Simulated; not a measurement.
# STM images of Pt(331)

Constant-current images of Pt(331), simulated with r²SCAN, 22 × 10 k-points in the plane, at a sample bias of −0.3 V and +0.3 V. Heights count from the topmost atom.

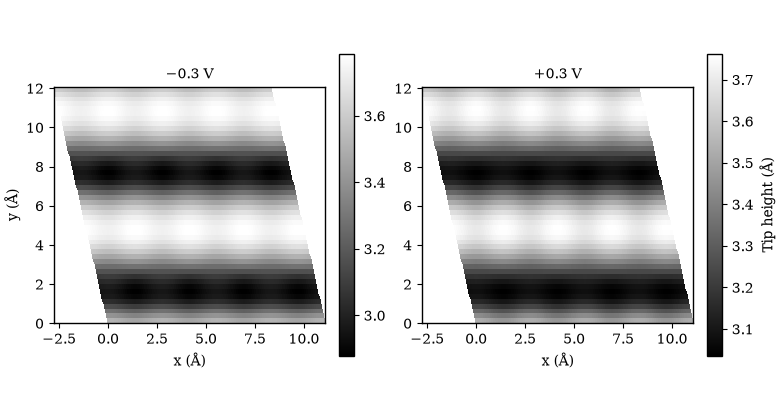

At −0.3 V, where electrons tunnel out of filled states of the sample, the tip stands highest along rows of Pt atoms, the edges of this face's steps, and its height varies by 0.91 Å. At +0.3 V, where electrons tunnel into empty states of the sample, the tip stands highest along rows of Pt atoms, the edges of this face's steps, and its height varies by 0.73 Å. Both polarities show the maximum at the same kind of site. The images rest on the density of states at the tip's centre (Tersoff–Hamann), without a real tip's shape or forces.

Cost of the run (SCF and DOS, r2SCAN, Pt, 11 atoms, k-mesh 22×10×1, cutoff 500 eV): 13 min of wall time on 4 threads of Arm Neoverse V1, shared host.
